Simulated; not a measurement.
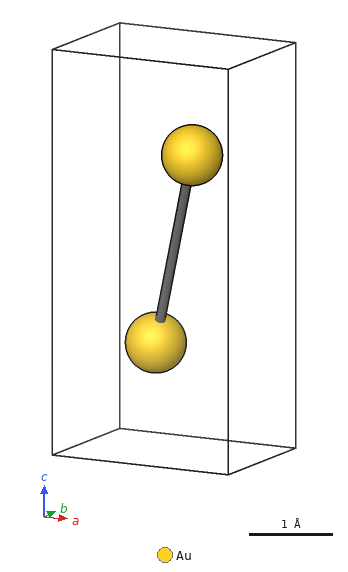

Solid Au (built on the hcp_194 type) (coarse preliminary run), before the relaxation. A ball-and-stick model of the cell of the calculation, seen slightly off an axis.

Case: hcp type (P6_3/mmc, No. 194).

The calculation used DFT r2SCAN, scalar-relativistic, plane waves, PAW.

The input:
```yaml
crystal:
  lattice:
    - [3.0425238751, 0.0, 0.0]
    - [-1.5212619375, 2.6349029674, 0.0]
    - [0.0, 0.0, 4.9381773798]
  atoms:
    - { symbol: Au, position: [0.3333333333, 0.6666666667, 0.25] }
    - { symbol: Au, position: [0.6666666667, 0.3333333333, 0.75] }
basis:
  ecutwfc: 500
kpoints:
  mp_grid: { grid: [6, 6, 4] }
hamiltonian:
  xc: r2scan
scf:
  occupations: { method: gaussian, width: 0.1 }
  lower_state_search: "off"
output:
  forces: true
  stress: true
  eigenvalues: true
relax:
  adjacent_minimum: "off"
  f_tol: 0.04
  max_steps: 70
  cell: { stress_tol: 0.4 }
```

Where does the relaxation end?

Answer. The atoms keep their places relative to the cell (all moves are under 0.005 Å). The drawn cell changes as follows: a = b 3.043 → 2.952 Å (−3.0 %), c 4.938 → 4.701 Å (−4.8 %); the volume changes by −10.4 %. Near-neighbour distances that change, for instance: Au1–Au2 3.030 → 2.904 Å, Au1–Au1 3.043 → 2.952 Å. The space group stays P6_3/mmc (No. 194). After 3 accepted moves (4 points after the start) the energy has fallen by 90.0 meV per atom. All forces vanish by symmetry, so only the cell relaxes. Pressure: −11.85 GPa at the start and −0.08 GPa at the end. At 1 point the geometry stayed and the basis and grid were re-selected for the new cell (energy shift of 0.7 meV per atom at most each time). The run took of the order of 14 core-seconds on a shared host.

Step by step:

```
step  E − E(0), meV/atom  pressure, GPa  volume, Å³/atom                      note
   0                0.00         -11.85           19.794                          
   1              -88.51           2.41           17.456                          
   2              -90.45          -0.65           17.810                          
   3              -90.70          -0.05           17.740                          
   4              -90.00          -0.08           17.740  same geometry, new basis
```

Final geometry:

```xyz
2
Lattice="2.9520 0.0000 0.0000 -1.4760 2.5565 0.0000 0.0000 0.0000 4.7015" Properties=species:S:1:pos:R:3 pbc="T T T"
Au    0.0000    1.7043    1.1754
Au    1.4760    0.8522    3.5261
```

The end point in the same view:

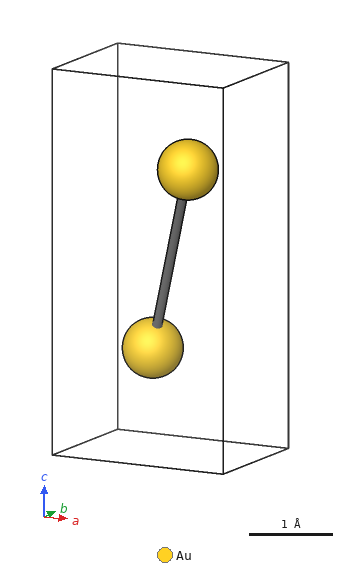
